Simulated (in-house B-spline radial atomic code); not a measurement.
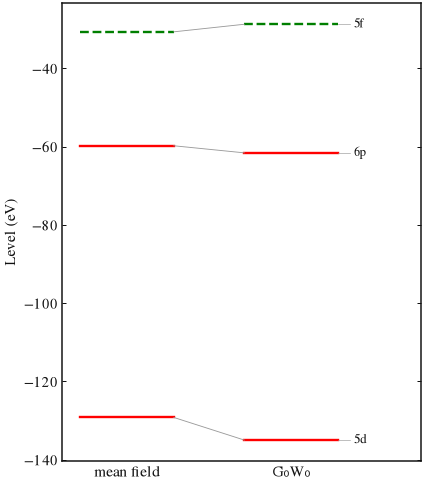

Mean-field and G₀W₀ levels (solid occupied, dashed empty) of an atom or ion with the configuration [Xe] 4f¹⁴ 5d¹⁰ 6s² 6p⁶. All-electron spherical atom, scalar X2C, LC-wPBE start, no spin-orbit coupling, Breit or QED terms; computed with a B-spline radial code. The quasi-particle equation is solved at full frequency; levels of low quasi-particle weight Z are left out.

**Which atom or ion is it?**

Th⁴⁺. G₀W₀ moves the highest occupied level, 6p, from −59.81 to −61.62 eV (renormalisation factor Z = 0.96). The empty level 5f goes from −30.70 to −28.77 eV.

Note: relativistic terms absent here (spin-orbit coupling, Breit, QED) can be large for so heavy or highly charged an atom or ion.

Timing: the run behind this took 11 s of wall time on one thread (processor not recorded).
